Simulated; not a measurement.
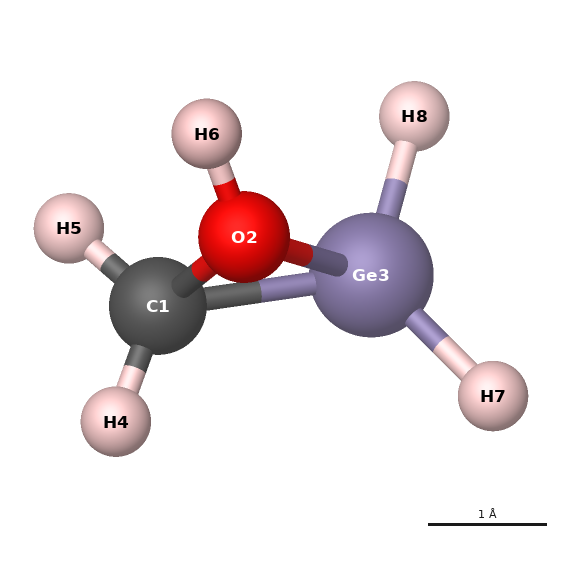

Atoms carry their numbers in the input. Charge +1, singlet. The geometry was computed by an optimisation with PBE0-D4/def2-TZVP. No frequency run is at hand to confirm it as a minimum.

Give the bond lengths.

| bond | length (Å) |
| --- | --- |
| C1–O2 | 1.483 |
| C1–Ge3 | 1.910 |
| C1–H4 | 1.085 |
| C1–H5 | 1.086 |
| O2–Ge3 | 2.006 |
| O2–H6 | 0.969 |
| Ge3–H7 | 1.517 |
| Ge3–H8 | 1.519 |

Time and hardware: a run of the PBE0-D4/def2-TZVP relaxation behind this (8 atoms in its input) took 19 s (wall time) on 2 threads of Arm Neoverse V2. The host was shared with other jobs. The program was a development build.
